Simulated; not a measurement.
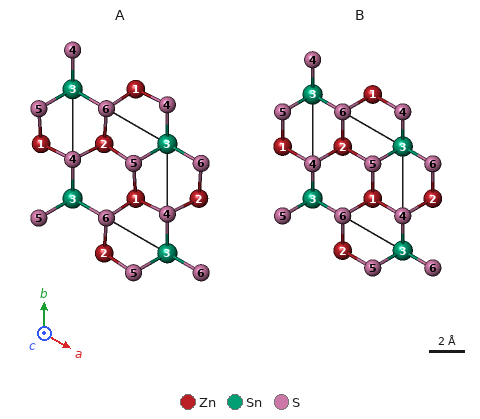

Two geometries of crystalline Zn₂SnS₃ (a generated structure, set up in P-62m) (coarse preliminary run), drawn at one scale. One is the start of a relaxation, the other its converged end. A ball-and-stick model of the cell of the calculation, seen along the c axis.

Computed with an electronic-structure code, DFT PBE, scalar-relativistic, plane waves, PAW. (plane-wave cutoff 420 eV; k-point mesh 3 × 3 × 6; occupations gaussian; smearing width 0.1 eV; no spin polarisation; cell and atoms relaxed; force threshold 0.04 eV/Å; at most 70 steps)

Which of the two is the end point?

Answer. Structure A is the relaxed one. The largest moves relative to the cell, 0.15 Å, are those of S4, S5 and S6. S6 goes along +a. Zn and Sn stay in place. The drawn cell changes as follows: a = b 5.984 → 6.289 Å (+5.1 %), c 3.386 → 3.396 Å (+0.3 %); the volume changes by +10.8 %. Among the contacts that change: Sn3–S4 2.616 → 2.815 Å, Zn1–S4 2.616 → 2.643 Å. Among the angles between lasting bonds that change: Sn3–S5–Sn3 80.6° → 74.2°, S4–Sn3–S4 80.6° → 74.2°, Zn1–S5–Zn2 135.2° → 140.2°. The space group stays P-62m (No. 189). After 3 accepted moves (4 points after the start) the energy has fallen by 76.2 meV per atom. The largest force component goes from 1 to 0.037 eV/Å. Pressure: 7.98 GPa at the start and −0.05 GPa at the end. At 1 point the geometry stayed and the basis and grid were re-selected for the new cell (energy shift of 0.8 meV per atom at most each time). Cost: 37 s on 1 thread of Intel(R) Xeon(R) Processor @ 2.70GHz, with other jobs on the host, peak memory 0.4 GiB.
